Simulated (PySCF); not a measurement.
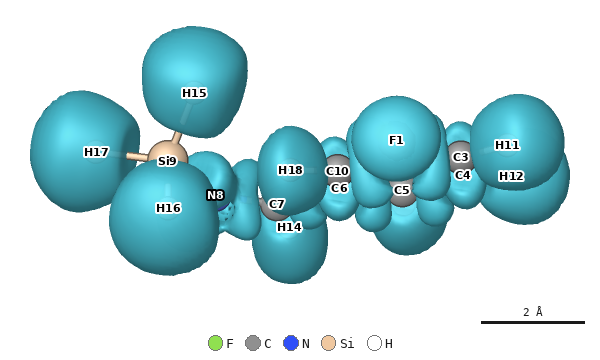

The picture shows: C7H8FNSi (SMILES Fc1cccc(/C=N\[SiH3])c1). Isosurface of the electron localisation function at 0.75 (cyan), seen from one side. Core shells and regions of very low density are left out.

Geometry: PBE0-D3(BJ)/def2-SVP.

The calculation used PBE0/pcSseg-1, SCF density, gas phase, non-relativistic (PySCF).

Input

```
{"job": {"kind": "nmr", "xc": "PBE0", "basis": "pcSseg-1"}, "charge": 0, "multiplicity": 1}
F     -1.896994     2.335471     1.318384
C     -1.730998     1.028288     1.135957
C     -2.803959     0.172919     1.369214
C     -2.628977    -1.192919     1.159625
C     -1.401050    -1.683832     0.724815
C     -0.321835    -0.815589     0.509966
C      0.965498    -1.396328     0.064801
N      2.111821    -0.868987     0.012793
Si     2.866206     0.641035     0.416787
C     -0.497045     0.559156     0.714256
H     -3.755911     0.589643     1.703047
H     -3.462630    -1.876470     1.334300
H     -1.265318    -2.754604     0.552626
H      0.862922    -2.455271    -0.253470
H      2.471201     1.148974     1.772099
H      2.504178     1.677902    -0.602440
H      4.344716     0.458847     0.399340
H      0.301055     1.279923     0.532736
```

Command:

```sh
OMP_NUM_THREADS=1 python probes_run.py task.json out
```

What do the ELF domains correspond to?

Answer. The surface consists of seven regions between bonded C–C atoms (shared pairs), eight regions around hydrogen nuclei, one region on F in which the atom's valence shell and bonds are merged and one region on N in which the atom's valence shell and bonds are merged.

Values along some short contacts:
C–N (1.26 Å): the ELF peaks at about 0.90 between the atoms; a short, multiple covalent bond. C–F (1.33 Å): the ELF peaks at about 0.85 between the atoms: a polar covalent bond.

Time and hardware: the PBE0/pcSseg-1 NMR shielding run behind this (18 atoms in its input) needed 2 min of wall time on one thread of AMD EPYC, with a peak memory of 1 GiB. The host was shared with other jobs.
